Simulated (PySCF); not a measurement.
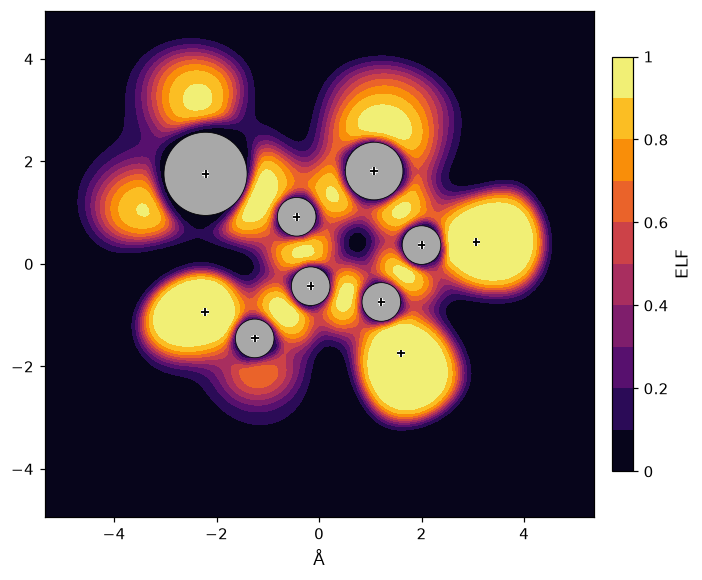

The electron localisation function on a plane through atoms (crosses mark nuclei in the plane; grey discs cover the cores).

Theory: PySCF, CAM-B3LYP/def2-SVPD, SCF density, gas phase.

Candidates:
A. C2HF2Ga (SMILES C#[C][Ga]([F])[F])
B. C5H7AlS (SMILES Cc1ccs[c]1[AlH2])
C. C2HAlBrF (SMILES C#[C][Al]([F])[Br])

Question: Which system is this?

Answer: Candidate B: C5H7AlS on the plane of atoms S5, C6 and Al7, which holds C, S, Al and H. C–C (1.36 Å): the ELF peaks at about 0.95 between the atoms, as expected for localised, covalent bonding. C–S (1.72 Å): the ELF peaks at about 0.90 between the atoms; a covalent bond.

Cost: 3 timed runs behind this (TDDFT CAM-B3LYP/def2-SVPD; inputs of 6 to 14 atoms) took 26 to 75 s of wall time each, on one thread of Arm Neoverse N1. The hosts were shared with other jobs.
